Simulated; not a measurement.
# The 2H-MoSSe bilayer (2H stacking) between two gates

Wanted: Fermi level and gate voltage of the 2H-MoSSe bilayer (2H stacking) as it is charged.

Method: plane-wave DFT, PBE-D3(BJ), built-in PAW.

## 1. The starting structure

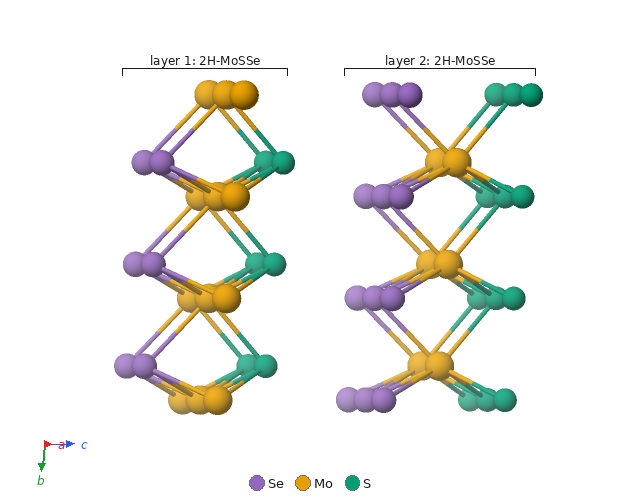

The starting structure, seen from the side, with the c axis across the page (selenium purple, molybdenum orange, sulfur teal). 2×3×1 cells are drawn. Bonds to atoms that aren't drawn are left out. Some periodic images of atoms are drawn too.

The cell holds 6 atoms: 2 Se, 2 Mo and 2 S. Cell: a = 3.250 Å, b = 3.250 Å, c = 27.836 Å, α = 90.0°, β = 90.0°, γ = 120.0°. Regions: layer 1: 2H-MoSSe, 3 atoms (1 Se, 1 Mo and 1 S); layer 2: 2H-MoSSe, 3 atoms (1 Se, 1 Mo and 1 S). Vacuum lies along c.

## 2. Relaxation

The starting cell is a guess, so the in-plane lattice and the atoms are relaxed first, with the slab cut off from its images along the normal. The program lengthens the vector along the normal by itself, so c and the volume that it reports differ from the typed ones.

input.yaml reads:

```yaml
crystal:
  lattice:
    - [3.25, 0.0, 0.0]
    - [-1.625, 2.8145825623, 0.0]
    - [0.0, 0.0, 27.8361427565]
  atoms:
    - { symbol: Se, position: [0.3333333333, 0.6666666667, 0.3233206583] }
    - { symbol: Mo, position: [0.0, 0.0, 0.3882874707] }
    - { symbol: S, position: [0.3333333333, 0.6666666667, 0.4452151107] }
    - { symbol: Se, position: [0.0, 0.0, 0.5547848893] }
    - { symbol: Mo, position: [0.3333333333, 0.6666666667, 0.6197517018] }
    - { symbol: S, position: [0.0, 0.0, 0.6766793417] }
  periodic: [true, true, false]
kpoints:
  mp_grid: { grid: [12, 12, 1] }
hamiltonian:
  xc: pbe
  dispersion: d3bj
scf:
  occupations: { method: fermi_dirac, width: 0.05 }
  convergence: { dr2_threshold: 1.0e-09 }
relax:
  f_tol: 0.004
  max_steps: 90
  cell: {}
output:
  write_potential: true
  write_density: true
  volumetric_format: npy
```

Command:

```bash
$ dft run input.yaml --threads 8 --pin off --max-ram 12288MiB --backend cpu --events-out ev --progress --plain --runs-dir out
```

Numbers of over 12 decimals in the logs are rounded to 6 here.

What it wrote:

```text
Warning: crystal.periodic: the lattice vector that does not repeat stood 0.000° off the slab's normal, 27.836 Å along it as the deck builds it. The run solves the slab on a vector along the normal, 43.472 Å long, with every atom where it was (on the deck's vector they left 18.00 Å outside them, and the widest stretch free of ions among them is 3.05 Å). A fractional position that the run reports is one of the run's ce [...]
Warning: relax.cell: scf.convergence.dr2_threshold = 1e-9 eV is looser than the 1.52488397385e-10 eV advised for a relaxation that steers and ends on the stress (1e-10 eV for each atom of the cell: 6, times the square of relax.cell.stress_2d_tol = 0.05 N/m over 19.8 Å (the atoms' height at the walk's start and 5 Å past either face), 2.521e-2 GPa, over a crystal's default 0.05). What an SCF threshold leaves in a stress goes as its square root, and in the free energy as the threshold itself, and one threshold admits the most on a small cell: [figures from the program's tests cut] Set scf.convergence.dr2_threshold to 1.52488397385e-10 eV or tighter. [rest of the remark cut]
crystal.periodic: the lattice vector that does not repeat stood 0.000° off the slab's normal, 27.836 Å along it as the deck builds it. The run solves the slab on a vector along the normal, 43.472 Å long, with every atom where it was (on the deck's vector they left 18.00 Å outside them, and the widest stretch free of ions among them is 3.05 Å). A fractional position that the run reports is one of the run's cell, which [...]
Engine: dft, x86_64-unknown-linux-gnu
Pseudopotentials: kind: paw
Pseudopotential: Se, paw, valence charge 16, recommended cutoff 420 eV (normal), Se.paw
Pseudopotential: Mo, paw, valence charge 14, recommended cutoff 420 eV (normal), Mo.paw
Pseudopotential: S, paw, valence charge 6, recommended cutoff 420 eV (normal), S.paw
Functional definition: PBE
  parameter kappa = 0.804
  parameter beta = 0.066725
  exchange = pbe_x(kappa = kappa, mu = beta*pi^2/3)
  correlation = pbe_c(beta = beta)
Crystal: 6 atoms, lattice volume = 397.658 Å³
Basis set: ecut = 420 eV, 7933 PW (Γ), exchange–correlation on 48×48×600 points (8 copies of the dense FFT grid, shifted against one another)
Bands: 44, of which v1, the nominal top of the filled ones, is band 36 counted from 1 (35 counted from 0)
Symmetry: 6 space group operations
Space group: P3m1 (ITA 156), of the structure as read, at distance tolerance 7.4e-5 Å
k-points: 19 of 144 (time reversal used)
Non-local potential: Se, projectors of the file, l = 0: 2, l = 1: 2, l = 2: 3, l = 3: 1
Non-local potential: Mo, projectors of the file, l = 0: 3, l = 1: 2, l = 2: 2, l = 3: 1
Non-local potential: S, projectors of the file, l = 0: 2, l = 1: 2, l = 2: 2
PAW form: soft (Blöchl's): semilocal exchange-correlation on the pseudo side does not see the compensation charge
PAW one-centre angular grid: Se, 590 points (default); XC on 64 Gauss nodes
PAW one-centre angular grid: Mo, 590 points (default); XC on 64 Gauss nodes
PAW one-centre angular grid: S, 110 points (default); XC on 64 Gauss nodes
Initial density: superposition of atomic densities (neutral atoms: chi_scale 0, normalization atom), corrected by the library's trained network
Initial wavefunctions: pseudopotential atomic-orbital guess
Functional: x = pbe(κ = 0.804, μ = 0.219515), c = pbe(β = 0.066725)
SCF iter   1: F=—  HF=-22660.999133 eV  |F-HF|=—  |Δ(HF+E_count)|=         —  Δρ=3.77e-3  dr2=3.00e-1  ethr=1.77e-3  ⟨swp⟩=15.1  Hψ=5132  notcnv=0
preconditioner: auto → Resta (q_TF=auto, 2.052 Å⁻¹)  ε∞=3.2  [insulator: Δε(μ)=0.872 eV  Ē_g=7.557 eV  σ=0.050 eV  W_gap=1.00  n_scr=28 (ndim 8)  ℏωp=11.2 eV  f_vac=0.692  D(μ)=0.00/eV (n_scr^D=0)  ε∞_Penn≈3.2  vacuum switching on, ρ_ref=4.1e-3 e/Å³]
SCF iter   2: F=—  HF=-22661.025636 eV  |F-HF|=—  |Δ(HF+E_count)|=   2.65e-2  Δρ=4.09e-3  dr2=5.87e-1  ethr=4.17e-4  ⟨swp⟩=4.2  Hψ=1683  notcnv=0  defer=32
SCF iter   3: F=—  HF=-22660.984155 eV  |F-HF|=—  |Δ(HF+E_count)|=   4.15e-2  Δρ=1.65e-3  dr2=2.20e-2  ethr=4.17e-4  ⟨swp⟩=2.7  Hψ=1247  notcnv=0  defer=27
SCF iter   4: F=—  HF=-22660.987370 eV  |F-HF|=—  |Δ(HF+E_count)|=   3.22e-3  Δρ=6.51e-4  dr2=8.29e-3  ethr=3.05e-5  ⟨swp⟩=3.5  Hψ=1826  notcnv=0  defer=23
SCF iter   5: F=—  HF=-22660.986711 eV  |F-HF|=—  |Δ(HF+E_count)|=   6.60e-4  Δρ=2.14e-4  dr2=6.76e-4  ethr=1.15e-5  ⟨swp⟩=2.6  Hψ=1093  notcnv=0  defer=23
SCF iter   6: F=—  HF=-22660.986685 eV  |F-HF|=—  |Δ(HF+E_count)|=   2.58e-5  Δρ=1.31e-4  dr2=1.22e-4  ethr=9.38e-7  ⟨swp⟩=3.5  Hψ=1543  notcnv=0  defer=23
SCF iter   7: F=—  HF=-22660.986696 eV  |F-HF|=—  |Δ(HF+E_count)|=   1.07e-5  Δρ=9.97e-5  dr2=1.74e-4  ethr=1.70e-7  ⟨swp⟩=3.1  Hψ=1651  notcnv=0  defer=23
SCF iter   8: F=—  HF=-22660.986687 eV  |F-HF|=—  |Δ(HF+E_count)|=   9.15e-6  Δρ=4.20e-5  dr2=3.11e-5  ethr=1.70e-7  ⟨swp⟩=2.1  Hψ=1049  notcnv=0  defer=23
SCF iter   9: F=—  HF=-22660.986671 eV  |F-HF|=—  |Δ(HF+E_count)|=   1.51e-5  Δρ=1.56e-5  dr2=3.42e-6  ethr=4.32e-8  ⟨swp⟩=2.3  Hψ=1139  notcnv=0  defer=23
SCF iter  10: F=—  HF=-22660.986450 eV  |F-HF|=—  |Δ(HF+E_count)|=   2.21e-4  Δρ=5.38e-6  dr2=3.86e-7  ethr=4.75e-9  ⟨swp⟩=3.2  Hψ=1406  notcnv=0  defer=23
SCF iter  11: F=—  HF=-22660.986450 eV  |F-HF|=—  |Δ(HF+E_count)|=   1.95e-9  Δρ=1.71e-6  dr2=1.34e-8  ethr=5.36e-10  ⟨swp⟩=3.3  Hψ=1400  notcnv=0  defer=23
SCF iter  12: F=—  HF=-22660.986450 eV  |F-HF|=—  |Δ(HF+E_count)|=   1.14e-8  Δρ=7.07e-7  dr2=5.63e-9  ethr=1.86e-11  ⟨swp⟩=3.4  Hψ=1848  notcnv=0  defer=23
SCF iter  13: F=-22660.986450 eV  HF=-22660.986450 eV  |F-HF|=1.67e-10  |Δ(HF+E_count)|=   1.90e-9  Δρ=2.58e-7  dr2=5.64e-10  ethr=1.39e-12  ⟨swp⟩=10.6  Hψ=7005  notcnv=0
SCF 1 converged in 13 iterations: F = -22660.986450 eV  dr2 = 5.64e-10
  greatest PAW one-centre occupation: 1.000 electrons in one spin orbital (limit 2), on the Se atom at site 3 (counted from 0), in its partial waves of l = 2
relax step   1: F+E_penalty+E_count = -22660.98645030 eV  Δ(F+E_penalty+E_count) = +0.000e0 eV  max|allowed force component| = 1.547e0 eV/Å  Δτ_max = 0.0000 Å  P = -8.341 N/m  Ω = 397.658 Å³  fix = [c, alpha, beta]  reactions: c +0.000 N/m  (13 SCF iters, accepted)
Crystal: 6 atoms, lattice volume = 392.027 Å³
Basis set: ecut = 420 eV, 7789 PW (Γ), exchange–correlation on 48×48×600 points (8 copies of the dense FFT grid, shifted against one another)
Initial density: handed on by an earlier stage of this run
Initial wavefunctions: those handed on with the density
iter 1 solved again at ethr=4.10e-4 eV; its pass at ethr=3.10e-3 eV (dr2=2.95e-1 eV) is discarded
[...]
SCF iter   6: F=—  HF=-22661.250159 eV  |F-HF|=—  |Δ(HF+E_count)|=   2.59e-5  Δρ=1.02e-4  dr2=1.22e-4  ethr=9.00e-7  ⟨swp⟩=3.9  Hψ=1728  notcnv=0  defer=26
SCF iter   7: F=—  HF=-22661.250148 eV  |F-HF|=—  |Δ(HF+E_count)|=   1.09e-5  Δρ=4.92e-5  dr2=7.64e-5  ethr=1.69e-7  ⟨swp⟩=2.9  Hψ=1309  notcnv=0  defer=26
SCF iter   8: F=—  HF=-22661.250060 eV  |F-HF|=—  |Δ(HF+E_count)|=   8.81e-5  Δρ=2.22e-5  dr2=3.71e-6  ethr=1.06e-7  ⟨swp⟩=2.8  Hψ=1219  notcnv=0  defer=26
SCF iter   9: F=—  HF=-22661.249835 eV  |F-HF|=—  |Δ(HF+E_count)|=   2.25e-4  Δρ=1.09e-5  dr2=1.15e-6  ethr=5.15e-9  ⟨swp⟩=3.3  Hψ=1487  notcnv=0  defer=26
SCF iter  10: F=—  HF=-22661.249835 eV  |F-HF|=—  |Δ(HF+E_count)|=   1.23e-7  Δρ=7.24e-6  dr2=5.23e-7  ethr=1.59e-9  ⟨swp⟩=3.0  Hψ=1317  notcnv=0  defer=26
SCF iter  11: F=—  HF=-22661.249835 eV  |F-HF|=—  |Δ(HF+E_count)|=   6.71e-8  Δρ=2.90e-6  dr2=7.10e-8  ethr=7.26e-10  ⟨swp⟩=2.5  Hψ=1190  notcnv=0  defer=26
SCF iter  12: F=—  HF=-22661.249835 eV  |F-HF|=—  |Δ(HF+E_count)|=   4.21e-8  Δρ=1.16e-6  dr2=1.45e-8  ethr=9.86e-11  ⟨swp⟩=3.2  Hψ=1419  notcnv=0  defer=26
SCF iter  13: F=-22661.249835 eV  HF=-22661.249835 eV  |F-HF|=3.07e-9  |Δ(HF+E_count)|=   1.17e-8  Δρ=3.65e-7  dr2=9.65e-10  ethr=1.39e-12  ⟨swp⟩=10.9  Hψ=7239  notcnv=0
SCF 3 converged in 13 iterations: F = -22661.249835 eV  dr2 = 9.65e-10
relax step   3: F+E_penalty+E_count = -22661.24983480 eV  Δ(F+E_penalty+E_count) = -2.634e-1 eV  max|allowed force component| = 3.189e-1 eV/Å  Δτ_max = 0.0944 Å  P = -1.308 N/m  Ω = 389.292 Å³  energy of the carried Pulay correction = +2.765e-4 eV  fix = [c, alpha, beta]  reactions: c -0.000 N/m  (13 SCF iters, accepted)
[...]
relax step   4: F+E_penalty+E_count = -22661.26500941 eV  Δ(F+E_penalty+E_count) = -1.517e-2 eV  max|allowed force component| = 4.625e-2 eV/Å  Δτ_max = 0.0964 Å  P = +0.083 N/m  Ω = 389.091 Å³  energy of the carried Pulay correction = +2.832e-4 eV  fix = [c, alpha, beta]  reactions: c +0.000 N/m  (13 SCF iters, accepted)
[...]
relax step   5: F+E_penalty+E_count = -22661.26524076 eV  Δ(F+E_penalty+E_count) = -2.314e-4 eV  max|allowed force component| = 1.241e-2 eV/Å  Δτ_max = 0.0089 Å  P = +0.013 N/m  Ω = 389.048 Å³  energy of the carried Pulay correction = +2.846e-4 eV  fix = [c, alpha, beta]  reactions: c +0.000 N/m  (9 SCF iters, accepted)
[...]
relax step   6: F+E_penalty+E_count = -22661.26525219 eV  Δ(F+E_penalty+E_count) = -1.143e-5 eV  max|allowed force component| = 2.705e-3 eV/Å  Δτ_max = 0.0022 Å  P = -0.012 N/m  Ω = 389.020 Å³  energy of the carried Pulay correction = +2.856e-4 eV  fix = [c, alpha, beta]  reactions: c -0.000 N/m  (8 SCF iters, accepted)
Initial wavefunctions: pseudopotential atomic-orbital guess (no wavefunctions were taken with the density)
iter 1 solved again at ethr=1.65e-7 eV; its pass at ethr=3.10e-3 eV (dr2=1.19e-4 eV) is discarded
SCF iter   1: F=—  HF=-22661.265124 eV  |F-HF|=—  |Δ(HF+E_count)|=         —  Δρ=1.61e-5  dr2=1.51e-7  ethr=1.65e-7  ⟨swp⟩=6.6  Hψ=9499  notcnv=0
preconditioner: auto → Resta (q_TF=auto, 2.060 Å⁻¹)  ε∞=3.0  [insulator: Δε(μ)=0.870 eV  Ē_g=7.962 eV  σ=0.050 eV  W_gap=1.00  n_scr=28 (ndim 8)  ℏωp=11.3 eV  f_vac=0.701  D(μ)=0.00/eV (n_scr^D=0)  ε∞_Penn≈3.0  vacuum switching on, ρ_ref=4.6e-3 e/Å³]
SCF iter   2: F=—  HF=-22661.264941 eV  |F-HF|=—  |Δ(HF+E_count)|=   1.83e-4  Δρ=8.09e-6  dr2=3.87e-8  ethr=2.10e-10  ⟨swp⟩=4.7  Hψ=2471  notcnv=0
SCF iter   3: F=—  HF=-22661.264941 eV  |F-HF|=—  |Δ(HF+E_count)|=   3.31e-8  Δρ=2.13e-6  dr2=2.25e-8  ethr=5.37e-11  ⟨swp⟩=2.9  Hψ=1688  notcnv=0
SCF iter   4: F=—  HF=-22661.264941 eV  |F-HF|=—  |Δ(HF+E_count)|=  5.02e-10  Δρ=9.83e-7  dr2=8.88e-9  ethr=3.12e-11  ⟨swp⟩=3.1  Hψ=1409  notcnv=0
SCF iter   5: F=-22661.264941 eV  HF=-22661.264941 eV  |F-HF|=2.55e-10  |Δ(HF+E_count)|=  4.51e-10  Δρ=3.49e-7  dr2=6.64e-10  ethr=1.39e-12  ⟨swp⟩=15.2  Hψ=7690  notcnv=0
SCF 7 converged in 5 iterations: F = -22661.264941 eV  dr2 = 6.64e-10
relax step   7: F+E_penalty+E_count = -22661.26494095 eV  Δ(F+E_penalty+E_count) = +3.112e-4 eV  max|allowed force component| = 2.668e-3 eV/Å  Δτ_max = 0.0000 Å  P = -0.010 N/m  Ω = 389.020 Å³  fix = [c, alpha, beta]  reactions: c -0.000 N/m  stress off target by 9.53e-3 N/m on what of the cell is left free  SCF on the basis re-selected at this cell (its energy is not comparable with the rows above)  (5 SCF iters)
basis re-selected at this cell: Δ(F+E_penalty+E_count) = +3.112e-4 eV, ΔP = +0.003 N/m vs the last step (what re-selecting the basis moved, of the pressure what is left beyond the Pulay correction that the steps carried, after the strain that the cell walked since its last selection, with what the two solves' SCF thresholds leave and, on support functions, any second-order correction that the steps lacked; it is no m [...]
SCF converged after 5 iterations
Free energy (F): -22661.264941 eV
Harris-Foulkes:  -22661.264941 eV  (|F-HF|=2.55e-10)
Internal energy: -22661.264931 eV  (E = F + TS)
E sigma→0 (E₀):  -22661.264936 eV
Entropy (-TS):   -0.000010 eV (-0.002 meV/atom)
Fermi energy:    -4.749942 eV
--- Per-component energies (eV) ---
  E_band       = -2194.030796
  E_kinetic    = 1336.623483
  E_local      = -374606.747615  (includes V_loc(G=0)·N_el)
  E_nonlocal   = -848.866619
  E_hartree    = 186308.474799
  E_xc         = -771.849729
  E_vxc        = -832.334905  (∫ρ·V_xc dr)
  E_paw        = -11425.583564  (= ΣΔE_a)
  E_vpaw       = 140.348816  (= ΣTr[D̂ρ^β])
  E_aug_tail   = -0.001109  (compensation charges beyond the density's cutoff)
  E_ewald      = 177349.046910
  E_disp       = -2.361488  (pairwise vdW)
  E_smearing   = -0.000010  (= −TS)
  E_closure    = -0.000000  (closes the sum)
  Σ components = -22661.264941   (vs F -22661.264941, Δ=0.00e0)
--- Forces (eV/Å), atoms counted from 1 ---
  atom   1  Se     0.00000000    -0.00000000     0.00254088
  atom   2  Mo     0.00000000     0.00000000    -0.00141666
  atom   3  S      0.00000000    -0.00000000    -0.00159666
  atom   4  Se     0.00000000     0.00000000     0.00266778
  atom   5  Mo    -0.00000000     0.00000000    -0.00037438
  atom   6  S     -0.00000000     0.00000000    -0.00182338
  max |Σ_I F_I| component: 2.42e-6 eV/Å
--- 2D stress c σ (N/m, compression-positive) ---
       -0.009527      -0.000000       0.000000
       -0.000000      -0.009527      -0.000000
        0.000000      -0.000000      -0.000000
  P = ½ c Tr σ = -0.0095 N/m
--- Band table (eV; the first three rows and the last of 19) ---
  k-point 0: bands = [... 32 lower, -6.4415, -6.4415, -5.7624, -5.1389, -3.0799, -3.0799, -2.7218, -2.7218, ... 4 higher]
  k-point 1: bands = [... 32 lower, -6.5807, -6.4630, -5.7308, -5.2621, -3.2332, -3.0853, -3.0108, -2.7710, ... 4 higher]
  k-point 2: bands = [... 32 lower, -6.8146, -6.5516, -5.9864, -5.5848, -3.7707, -3.3217, -3.2519, -2.8892, ... 4 higher]
  k-point 18: bands = [... 32 lower, -7.9262, -7.4345, -5.9531, -5.3109, -4.2635, -3.6195, -3.2697, -2.5710, ... 4 higher]
  the weakly bound empty levels are not read free of the cell's end (no_gap_told)
--- Relaxed structure (6 steps of the walk, 5 accepted, 1 SCFs on fresh bases) ---
  F+E_penalty+E_count = -22661.26494095 eV   max|allowed force component| = 2.668e-3 eV/Å   (the final SCF, on the basis selected at the relaxed cell)
  cell:  # Å, volume = 389.0204 Å³
    - [3.214509, 0, 0]
    - [-1.607254, 2.783846, 0]
    - [0, 0, 43.472286]
  atoms:
    - { symbol: Se, position: [0.333333, 0.666667, 0.211572] }
    - { symbol: Mo, position: [-3.700743415201777e-17, -7.401486831049789e-17, 0.250896] }
    - { symbol: S, position: [0.333333, 0.666667, 0.286154] }
    - { symbol: Se, position: [-3.700743415201777e-17, -7.401486831049789e-17, 0.354525] }
    - { symbol: Mo, position: [0.333333, 0.666667, 0.393837] }
    - { symbol: S, position: [-3.700743415201777e-17, -7.401486831049789e-17, 0.429123] }
```

It took 48 s on 8 threads of Intel Xeon Platinum 8375C at 2.90GHz (Ice Lake), shared host; peak memory 1.3 GiB.

The steps of the relaxation:

```csv
step,energy less that of the first step (eV),largest force component (eV/Å),volume (Å³)
1,0.0000,1.5474,397.66
2,0.0185,2.2811,392.03
3,-0.2634,0.3189,389.29
4,-0.2786,0.0463,389.09
5,-0.2788,0.0124,389.05
6,-0.2788,0.0027,389.02
7*,-0.2785,0.0027,389.02
```

Relaxation steps marked * repeat the geometry before them on a plane-wave basis chosen anew for their cell, so energy and pressure can jump there. Relaxation step 2 was tried and not accepted.

Forces are held to the 6 operations that the run works with; a distortion that breaks them can't arise in this run.

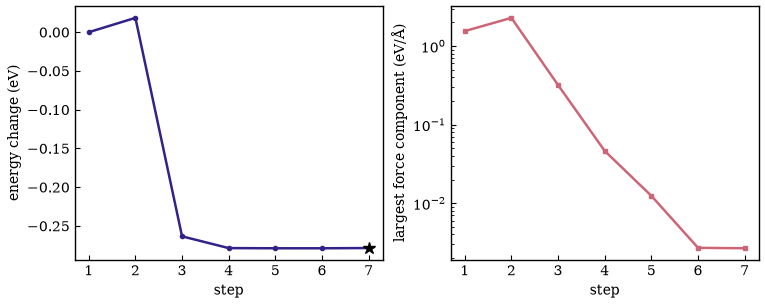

Energy and largest force along the relaxation. Stars mark steps on a basis chosen anew.

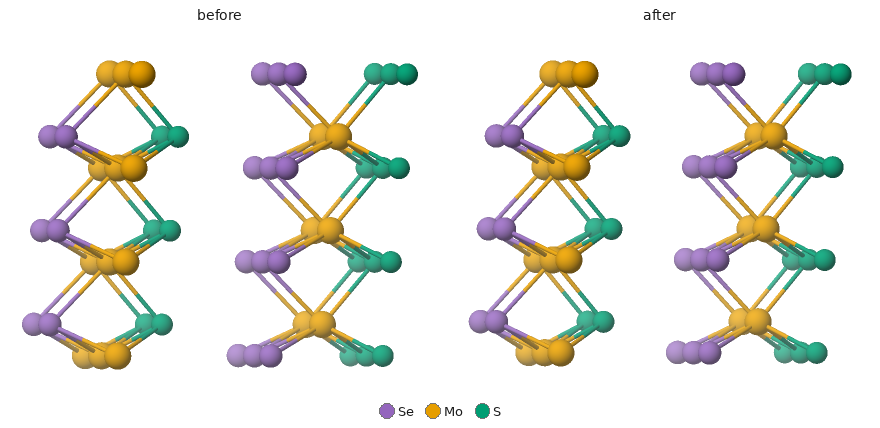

Before and after, at one scale. Bonds to atoms that aren't drawn are left out.

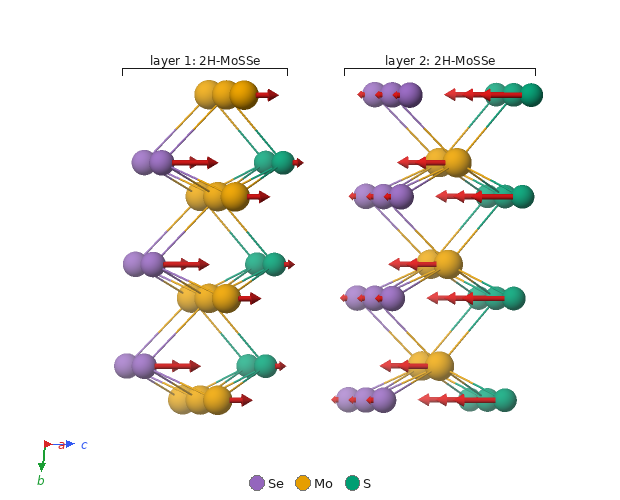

Displacements in the relaxation, exaggerated, measured against the changing cell; the longest in the cell stands for 0.20 Å. Bonds to atoms that aren't drawn are left out. 2×3×1 cells are drawn. Some periodic images of atoms are drawn too.

```csv
cell as run,before,after,change
a (Å),3.250,3.215,-1.1 %
b (Å),3.250,3.215,-1.1 %
```

The atoms that moved most (Å, along periodic axes as changes of fractional coordinates times the final cell, across vacuum about the mean position):

```csv
atom,dx,dy,dz,length
Se1,0.000,0.000,0.198,0.198
S6,0.000,0.000,-0.181,0.181
Mo5,0.000,0.000,-0.131,0.131
Mo2,0.000,0.000,0.099,0.099
S3,0.000,0.000,0.047,0.047
Se4,0.000,0.000,-0.031,0.031
```

The relaxed structure:

```xyz
6
Lattice="3.2145 0.0000 0.0000 -1.6073 2.7838 0.0000 0.0000 0.0000 43.4723" Properties=species:S:1:pos:R:3
Se    0.0000    1.8559    9.1975
Mo    0.0000    0.0000   10.9070
S     0.0000    1.8559   12.4398
Se    0.0000    0.0000   15.4120
Mo    0.0000    1.8559   17.1210
S     0.0000    0.0000   18.6549
```

The lattice constant a goes from 3.250 to 3.215 Å.

[end of part 1 of 3]

[Logs are printed without paths, hosts, clocks, repeated set-up lines and the standing remarks that a program may print on its own settings, such as how far it seeks lower states.]

[Hosts, paths, dates, database ids (printed as entryN), source tags and the programs' standing remarks are cut or masked in the printed files.]

[Maps of the electrostatic potential energy from the program leave out the sawtooth potential of an applied field or a dipole correction, so their vacuum need not be flat; planar profiles and work functions include it.]
